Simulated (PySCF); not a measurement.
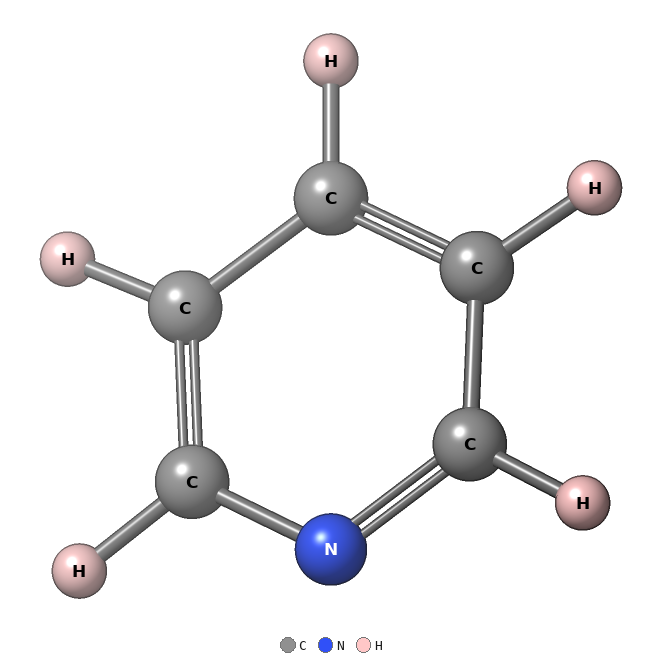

Orthographic view. Distant atoms are faded towards the background colour. Computed geometry: PBE0-D3(BJ)/def2-SVP optimisation. No frequency run is at hand to confirm it as a minimum.

Write the InChI string.

Answer. InChI=1S/C5H5N/c1-2-4-6-5-3-1/h1-5H

The PBE0-D3(BJ)/def2-SVP geometry optimisation behind this (11 atoms in its input) needed 65 s on one thread of Arm Neoverse N1, with a peak memory of 0.45 GiB. The host was shared, so the time is rough.
